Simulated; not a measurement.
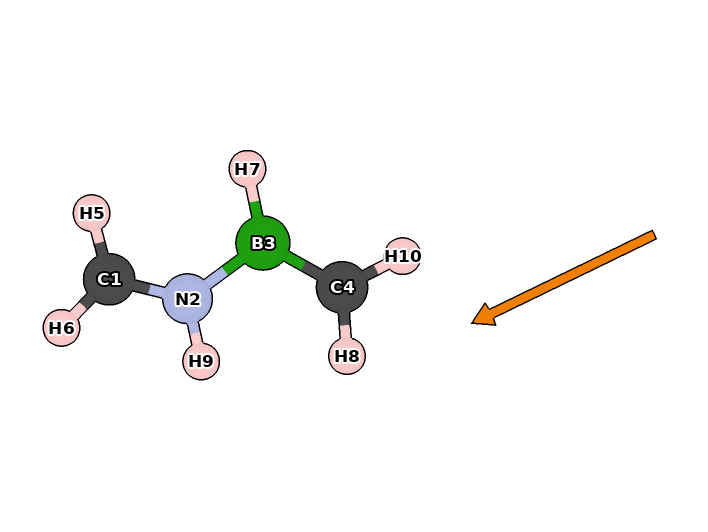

The arrow beside the molecule shows the direction of the dipole moment, from the negative to the positive end (its length means nothing). The geometry was computed by an optimisation with PBE0-D4/def2-TZVP. No frequency run is at hand to confirm it as a minimum. Properties computed with RKS PBE0-D4/def2-TZVP.

**Estimate the dipole moment.**

4.54 D; it points from the side of H10 to the side of H6 (the outermost atoms at the two ends).

Timing: the PBE0-D4/def2-TZVP run behind this (10 atoms in its input) needed 26 s on 2 threads of Arm Neoverse V2. The host was shared with other jobs. The program was a development build.
